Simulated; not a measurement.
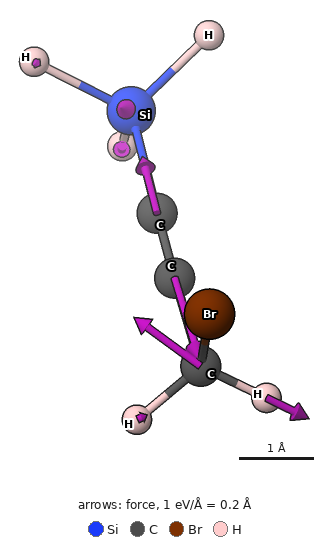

Starting geometry of C3H5BrSi (coarse preliminary run) with the computed forces as purple arrows. A ball-and-stick model, seen from a free direction.

The start comes from a force field.

Computed with RKS PBE-D4/def2-SVP. (force threshold 0.03 eV/Å; at most 200 steps)

### What follows when this structure is relaxed?

It isn't relaxed: the largest force vector, on a C atom, is 7.07 eV/Å. The final displacements follow the starting forces only in part (cosine between the two patterns 0.62). After 5 geometry steps the energy has fallen by 11.8 kcal/mol. Largest force component: 5.4 eV/Å at the start, 0.0043 eV/Å at the end. The largest move after the best rigid fit is that of a C atom, 0.085 Å. By element the largest moves are C 0.085 Å, Br 0.076 Å, Si 0.047 Å, H 0.042 Å. Among the contacts that change: C–C 1.540 → 1.442 Å, C–H 1.022 → 1.107 Å, H–Si 1.426 → 1.503 Å, C–C 1.187 → 1.232 Å. Among the angles between lasting bonds that change: C–C–Br 106.1° → 112.5°, H–C–H 113.5° → 109.0°, C–C–C 175.9° → 179.6°. The run took 8.5 s on 4 threads of Arm Neoverse V1 (shared host).
